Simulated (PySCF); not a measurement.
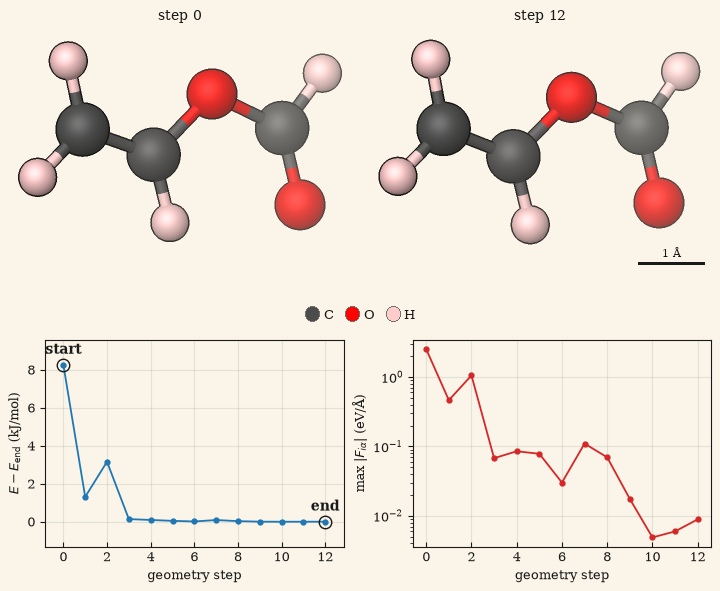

First and last geometry of a relaxation of C3H4O2, with the history of the run. Style: ball-and-stick. Shown at a tilt.

The start comes from MMFF94s.

Theory: PBE0-D3(BJ)/def2-SVP geometry optimisation, gas phase in PySCF 2.14.0, density-fitted response routines. 

### Read the history and describe the run.

It converged. The largest move after the best rigid fit is that of an O atom, 0.052 Å. By element the largest moves are O 0.052 Å, H 0.050 Å, C 0.026 Å. Near-neighbour distances that change, for instance: C–O 1.222 → 1.194 Å, C–O 1.367 → 1.344 Å, C–O 1.394 → 1.373 Å, C–H 1.102 → 1.108 Å. Bond angles that change, for instance: C–O–C 115.8° → 118.5°, O–C–O 128.2° → 126.0°, C–C–H 123.1° → 125.2°. Over 12 geometry steps the energy falls by 8.26 kJ/mol. Largest force component: 2.5 eV/Å at the start, 0.0089 eV/Å at the end.

```csv
step,"E − E(0), kJ/mol","largest force component, eV/Å"
0,0.00,2.5263
1,-6.95,0.4643
2,-5.10,1.0576
3,-8.12,0.0677
4,-8.17,0.0853
5,-8.22,0.0784
6,-8.25,0.0302
7,-8.17,0.1101
8,-8.23,0.0697
9,-8.26,0.0175
10,-8.26,0.0049
11,-8.26,0.0060
12,-8.26,0.0089
```

Run time: the PBE0-D3(BJ)/def2-SVP geometry optimisation behind this (9 atoms in its input) needed 34 s on one thread (processor not recorded).
